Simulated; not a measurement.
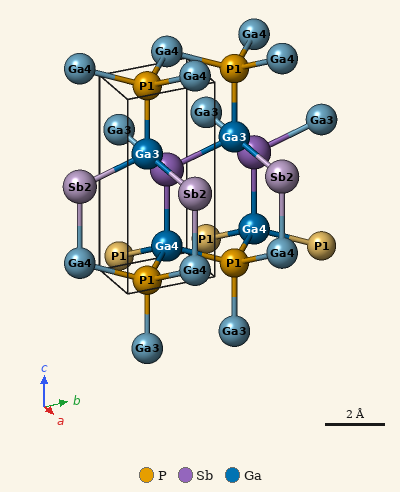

The structure as given in the input (ball-and-stick view of the cell of the calculation, repeated 1 × 2 × 1, seen slightly off an axis; neighbours outside the cell are drawn fainter; atoms are numbered from 1 in the order of the input). An atom can appear more than once, as a periodic image.

## Single-point calculation, with input and output: Ga$_{2}$SbP (part 1 of 2)

Ga$_{2}$SbP (P3m1, 4 atoms in the cell), computed with independent-particle optics of r2SCAN bands, plane waves, PAW, no spin polarisation.

The structure was built on a prototype by a generator; it need not be a known phase. The geometry comes from this level: r2SCAN. Figures and captions count atoms from 1; the log counts them from 0 in places.

## Input
```yaml
crystal:
  lattice:
    - [4.0855190732, 0.0, 0.0]
    - [-2.0427595366, 3.538163305, 0.0]
    - [0.0, 0.0, 6.7573349639]
  atoms:
    - { symbol: P, position: [0.6666666667, 0.3333333333, -0.0007748178] }
    - { symbol: Sb, position: [0.3333333333, 0.6666666667, 0.4973796801] }
    - { symbol: Ga, position: [0.6666666667, 0.3333333333, 0.648804118] }
    - { symbol: Ga, position: [0.3333333333, 0.6666666667, 0.1045910196] }
kpoints:
  mp_grid: { grid: [6, 6, 4] }
hamiltonian:
  xc: r2scan
scf:
  occupations: { method: fermi_dirac, width: 0.02 }
output:
  optics:
    e_range: [0, 12]
    de: 0.05
    sigma: 0.1
    bands: { spectra_wanted_up_to: 12 }
  write_density: true
  write_potential: true
  elf: true
  volumetric_format: npy
```

Run on 4 threads of Intel Xeon (Sapphire Rapids), 16 GiB of memory available, shared host.

Command:
```bash
dft run input.yaml --threads 4 --pin off --max-ram 3686MiB --backend cpu --events-out ev --progress --plain --runs-dir out
```

## What the program printed
```
Engine: dft, x86_64-unknown-linux-gnu
Pseudopotentials: kind: paw
Pseudopotential: P, paw, valence charge 5, recommended cutoff 500 eV (meta_gga), P.paw
Pseudopotential: Sb, paw, valence charge 15, recommended cutoff 500 eV (meta_gga), Sb.paw
Pseudopotential: Ga, paw, valence charge 13, recommended cutoff 500 eV (meta_gga), Ga.paw
Functional definition: r2SCAN
  parameter k0 = 0.174
  parameter k1 = 0.065
  parameter a1 = 4.9479
  exchange = r2scan_x(k0 = k0, k1 = k1, a1 = a1)
  correlation = r2scan_c
Crystal: 4 atoms, lattice volume = 97.679 Å³
Basis set: ecut = 500 eV, 2539 PW (Γ), exchange–correlation on 120×120×200 points (64 copies of the dense FFT grid, shifted against one another)
Bands: 28, of which v1, the nominal top of the filled ones, is band 23 counted from 1 (22 counted from 0)
Symmetry: 6 space group operations
Space group: P3m1 (ITA 156), of the structure as read, at distance tolerance 4.6e-5 Å
k-points: 24 of 144 (time reversal used)
Non-local potential: P, projectors of the file, l = 0: 2, l = 1: 2, l = 2: 2
Non-local potential: Sb, projectors of the file, l = 0: 2, l = 1: 2, l = 2: 2, l = 3: 2
Non-local potential: Ga, projectors of the file, l = 0: 2, l = 1: 2, l = 2: 3, l = 3: 1
PAW form: soft (Blöchl's): semilocal exchange-correlation on the pseudo side does not see the compensation charge
PAW frozen core: P, regenerated for the run's functional (the file was generated under x = pbe(κ = 0.804, μ = 0.2195149727645171), c = pbe(β = 0.06672455060314922))
PAW frozen core: Sb, regenerated for the run's functional (the file was generated under x = pbe(κ = 0.804, μ = 0.2195149727645171), c = pbe(β = 0.06672455060314922))
PAW frozen core: Ga, regenerated for the run's functional (the file was generated under x = pbe(κ = 0.804, μ = 0.2195149727645171), c = pbe(β = 0.06672455060314922))
PAW one-centre angular grid: P, 302 points (default); XC on 160 Gauss nodes
PAW one-centre angular grid: Sb, 590 points (default); XC on 160 Gauss nodes
PAW one-centre angular grid: Ga, 590 points (default); XC on 160 Gauss nodes
Initial density: superposition of atomic densities (neutral atoms: chi_scale 0, normalization atom), corrected by the library's trained network
Initial wavefunctions: pseudopotential atomic-orbital guess
Functional: x = r2scan, c = r2scan; τ floored in thin density (d = 2e-4 eV/Å³)
SCF iter   1: F=—  HF=-14839.907338 eV  |F-HF|=—  |Δ(HF+E_count)|=         —  Δρ=8.60e-3  dr2=5.24e-2  dr2_τ=9.46e-3  ethr=1.77e-3  ⟨swp⟩=7.4  Hψ=3237  notcnv=0
preconditioner: auto → Kerker (q_TF=auto, 2.406 Å⁻¹)  [metal: Δε(μ)=0.000 eV  Ē_g=14.594 eV  σ=0.020 eV  W_gap=0.00  n_scr=22 (ndim 8)  ℏωp=22.5 eV  f_vac=0.049  D(μ)=0.35/eV (n_scr^D=0)]
SCF iter   2: F=—  HF=-14839.921898 eV  |F-HF|=—  |Δ(HF+E_count)|=   1.46e-2  Δρ=2.76e-3  dr2=1.19e-2  dr2_τ=1.57e-4  ethr=1.14e-4  ⟨swp⟩=2.9  Hψ=1448  notcnv=0  defer=21
preconditioner: auto → Resta (q_TF=auto, 2.406 Å⁻¹)  ε∞=3.4  [insulator: Δε(μ)=0.230 eV  Ē_g=14.435 eV  σ=0.020 eV  W_gap=0.50  n_scr=22 (ndim 8)  ℏωp=22.5 eV  f_vac=0.049  D(μ)=0.35/eV (n_scr^D=0)  ε∞_Penn≈3.4]
SCF iter   3: F=—  HF=-14839.918936 eV  |F-HF|=—  |Δ(HF+E_count)|=   2.96e-3  Δρ=1.99e-3  dr2=3.22e-3  dr2_τ=6.08e-5  ethr=2.58e-5  ⟨swp⟩=2.5  Hψ=1195  notcnv=0  defer=21
SCF iter   4: F=—  HF=-14839.918437 eV  |F-HF|=—  |Δ(HF+E_count)|=   5.00e-4  Δρ=3.62e-4  dr2=1.41e-4  dr2_τ=3.84e-6  ethr=7.01e-6  ⟨swp⟩=2.1  Hψ=877  notcnv=0  defer=21
SCF iter   5: F=—  HF=-14839.918461 eV  |F-HF|=—  |Δ(HF+E_count)|=   2.38e-5  Δρ=1.18e-4  dr2=1.49e-5  dr2_τ=3.79e-7  ethr=3.07e-7  ⟨swp⟩=2.1  Hψ=1084  notcnv=0  defer=21
SCF iter   6: F=—  HF=-14839.918470 eV  |F-HF|=—  |Δ(HF+E_count)|=   9.57e-6  Δρ=4.33e-5  dr2=2.96e-6  dr2_τ=3.09e-8  ethr=3.24e-8  ⟨swp⟩=2.0  Hψ=1085  notcnv=0  defer=21
SCF iter   7: F=—  HF=-14839.918469 eV  |F-HF|=—  |Δ(HF+E_count)|=   8.88e-7  Δρ=1.60e-5  dr2=1.93e-7  dr2_τ=9.54e-9  ethr=6.43e-9  ⟨swp⟩=2.1  Hψ=1095  notcnv=0  defer=21
SCF iter   8: F=—  HF=-14839.918469 eV  |F-HF|=—  |Δ(HF+E_count)|=   3.96e-8  Δρ=6.00e-6  dr2=3.38e-8  dr2_τ=2.69e-9  ethr=4.20e-10  ⟨swp⟩=2.0  Hψ=1085  notcnv=0  defer=21
SCF iter   9: F=—  HF=-14839.918469 eV  |F-HF|=—  |Δ(HF+E_count)|=   3.42e-8  Δρ=1.53e-6  dr2=2.79e-9  dr2_τ=1.09e-10  ethr=7.35e-11  ⟨swp⟩=2.4  Hψ=1073  notcnv=0  defer=21
SCF iter  10: F=—  HF=-14839.918469 eV  |F-HF|=—  |Δ(HF+E_count)|=   1.05e-9  Δρ=4.40e-7  dr2=1.93e-10  dr2_τ=8.08e-12  ethr=6.07e-12  ⟨swp⟩=2.0  Hψ=1204  notcnv=0  defer=21
SCF iter  11: F=—  HF=-14839.918469 eV  |F-HF|=—  |Δ(HF+E_count)|=  1.06e-10  Δρ=1.17e-7  dr2=1.69e-11  dr2_τ=2.38e-13  ethr=1.00e-12  ⟨swp⟩=2.9  Hψ=1274  notcnv=0  defer=21
SCF iter  12: F=—  HF=-14839.918469 eV  |F-HF|=—  |Δ(HF+E_count)|=  7.28e-12  Δρ=7.89e-8  dr2=4.35e-12  dr2_τ=7.29e-14  ethr=1.00e-12  ⟨swp⟩=8.0  Hψ=2386  notcnv=0
SCF iter  13: F=-14839.918469 eV  HF=-14839.918469 eV  |F-HF|=1.82e-12  |Δ(HF+E_count)|=  1.82e-12  Δρ=1.51e-8  dr2=2.72e-13  dr2_τ=5.92e-15  ethr=1.00e-12  ⟨swp⟩=3.0  Hψ=1549  notcnv=0
SCF 1 converged in 13 iterations: F = -14839.918469 eV  dr2 = 2.72e-13
  greatest PAW one-centre occupation: 0.994 electrons in one spin orbital (limit 2), on the Ga atom at site 3 (counted from 0), in its partial waves of l = 2
```

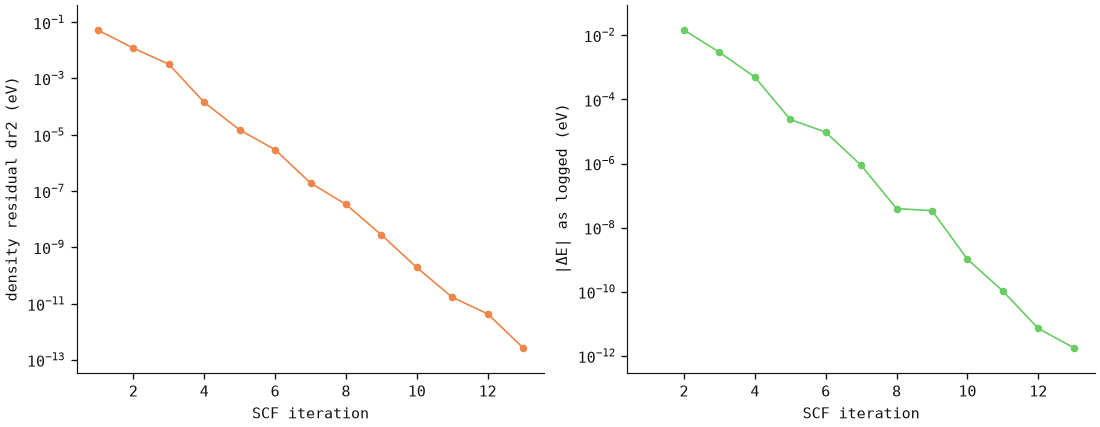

Convergence of the self-consistent field: density residual dr2 and size of the energy change against the SCF iteration. The residual falls at every step.

```
NSCF: frozen V_eff on 24 k-points
Optics k sum: 0 of 24 k-points
Optics k sum: 2 of 24 k-points
Optics k sum: 3 of 24 k-points
Optics k sum: 4 of 24 k-points
Optics k sum: 5 of 24 k-points
Optics k sum: 6 of 24 k-points
Optics k sum: 8 of 24 k-points
Optics k sum: 9 of 24 k-points
Optics k sum: 10 of 24 k-points
Optics k sum: 11 of 24 k-points
Optics k sum: 12 of 24 k-points
Optics k sum: 14 of 24 k-points
Optics k sum: 15 of 24 k-points
Optics k sum: 16 of 24 k-points
Optics k sum: 17 of 24 k-points
Optics k sum: 18 of 24 k-points
Optics k sum: 20 of 24 k-points
Optics k sum: 21 of 24 k-points
Optics k sum: 22 of 24 k-points
Optics k sum: 23 of 24 k-points
Optics k sum: 24 of 24 k-points
Optics k sum: 0 of 24 k-points
Optics k sum: 2 of 24 k-points
Optics k sum: 3 of 24 k-points
Optics k sum: 4 of 24 k-points
Optics k sum: 5 of 24 k-points
Optics k sum: 6 of 24 k-points
Optics k sum: 8 of 24 k-points
Optics k sum: 9 of 24 k-points
Optics k sum: 10 of 24 k-points
Optics k sum: 11 of 24 k-points
Optics k sum: 12 of 24 k-points
Optics k sum: 14 of 24 k-points
Optics k sum: 15 of 24 k-points
Optics k sum: 16 of 24 k-points
Optics k sum: 17 of 24 k-points
Optics k sum: 18 of 24 k-points
Optics k sum: 20 of 24 k-points
Optics k sum: 21 of 24 k-points
Optics k sum: 22 of 24 k-points
Optics k sum: 23 of 24 k-points
Optics k sum: 24 of 24 k-points
Optics k sum: 0 of 24 k-points
Optics k sum: 2 of 24 k-points
Optics k sum: 3 of 24 k-points
Optics k sum: 4 of 24 k-points
Optics k sum: 5 of 24 k-points
Optics k sum: 6 of 24 k-points
Optics k sum: 8 of 24 k-points
Optics k sum: 9 of 24 k-points
Optics k sum: 10 of 24 k-points
Optics k sum: 11 of 24 k-points
Optics k sum: 12 of 24 k-points
Optics k sum: 14 of 24 k-points
Optics k sum: 15 of 24 k-points
Optics k sum: 16 of 24 k-points
Optics k sum: 17 of 24 k-points
Optics k sum: 18 of 24 k-points
Optics k sum: 20 of 24 k-points
Optics k sum: 21 of 24 k-points
Optics k sum: 22 of 24 k-points
Optics k sum: 23 of 24 k-points
Optics k sum: 24 of 24 k-points
Optics k sum: 0 of 24 k-points
Optics k sum: 2 of 24 k-points
Optics k sum: 3 of 24 k-points
Optics k sum: 4 of 24 k-points
Optics k sum: 5 of 24 k-points
Optics k sum: 6 of 24 k-points
Optics k sum: 8 of 24 k-points
Optics k sum: 9 of 24 k-points
Optics k sum: 10 of 24 k-points
Optics k sum: 11 of 24 k-points
Optics k sum: 12 of 24 k-points
Optics k sum: 14 of 24 k-points
Optics k sum: 15 of 24 k-points
Optics k sum: 16 of 24 k-points
Optics k sum: 17 of 24 k-points
Optics k sum: 18 of 24 k-points
Optics k sum: 20 of 24 k-points
Optics k sum: 21 of 24 k-points
Optics k sum: 22 of 24 k-points
Optics k sum: 23 of 24 k-points
Optics k sum: 24 of 24 k-points
output.optics: what the bands over the 53 summed would add to eps1, eps2 and the energy-loss function is held between a lower and an upper bound (7 Lanczos steps). eps1, eps2 and their loss function (loss_summed_bands) are given on every row as the summed bands alone make them. Along an axis, on a row where the two bounds hold the loss function to about 1 % of the greater of itself and 0.5 % of |1/eps|, its cell (loss_completed) is given, with the completed eps1 and eps2 that it is formed of (a cell that is left empty reads nan in the table and null in the record). The two bounds hold it so along every axis on all 240 rows up to 12.000 eV. The run works to bound the rows up to 12.000 eV and no higher ones: a peak of the loss function over that energy may be left empty with no warning. To have the run work for it, set output.optics.bands.spectra_wanted_up_to to a higher energy. perfect_screening_sum, loss_f_sum_n_eff and, beside carriers, perfect_screening_limit are those of loss_summed_bands: over the bounded function the two sums would run over rows that are not all bounded, and lack what the bands left out lay past the top of the energy grid. Bounded is said of the bands left out alone, which are those that the basis at basis.ecutwfc holds: it says nothing of that cutoff, of the k-point mesh, of what the sum inside its cells errs by (eps2_relative_error), of the factors of all_electron_strengths, nor of how far the SCF is converged. The bands left out are taken at the k-points, and what their mean over the points' cells stands off that by is in neither bound: the run's estimate of it, which the test of a row counts in, is 0.02 % of |eps| at the most among the values given; where the mean stood off by over 0.5 % the points' spread read 0.1 to 3 times that
SCF converged after 13 iterations
Free energy (F): -14839.918469 eV
Harris-Foulkes:  -14839.918469 eV  (|F-HF|=1.82e-12)
Internal energy: -14839.918074 eV  (E = F + TS)
E sigma→0 (E₀):  -14839.918272 eV
Entropy (-TS):   -0.000396 eV (-0.099 meV/atom)
Fermi energy:    7.856003 eV
--- Per-component energies (eV) ---
  E_band       = -344.666717
  E_kinetic    = 506.366590
  E_local      = -6245.813460  (includes V_loc(G=0)·N_el)
  E_nonlocal   = 1250.940344
  E_hartree    = 2890.499547
  E_xc         = -309.789242
  E_vxc        = -285.859549  (∫ρ·V_xc dr)
  E_paw        = -9186.918716  (= ΣΔE_a)
  E_vpaw       = -1367.352262  (= ΣTr[D̂ρ^β])
  E_aug_tail   = -0.000082  (compensation charges beyond the density's cutoff)
  E_vtau       = 16.052600  (kinetic-family band-sum trace: ∫τ·v_τ [+ j·A + Jᵃ·Aᵃ] dr)
  E_ewald      = -3744.312110
  E_core_change = -0.890945  (= ΣΔE_core)
  E_smearing   = -0.000396  (= −TS)
  E_closure    = -0.000000  (closes the sum)
  Σ components = -14839.918469   (vs F -14839.918469, Δ=0.00e0)
--- Band table (eV; the first three rows and the last of 24) ---
```

The run behind this (4 atoms in its input) took 1.7 min on 4 threads of Intel Xeon Platinum 8488C (Sapphire Rapids). The machine was shared, so the time is rough. The program was a development build.
